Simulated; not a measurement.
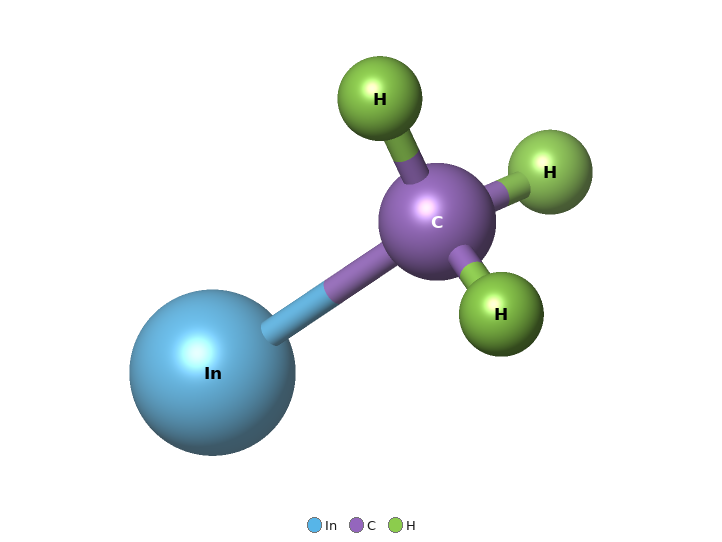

The computed structure is the end point of a PBE0-D4/def2-TZVP optimisation. Level of theory: RHF-CCSD(T), frozen core/def2-QZVPP, core potentials on In.

Computed properties:

The species is CH3In.
- T1 diagnostic: 0.015

The CCSD(T)/def2-QZVPP run behind this (5 atoms in its input) took 30 s of wall time on one NVIDIA H100 GPU, with 3 threads (processor not recorded). The GPU was shared, so the time is rough. The program was a development build.
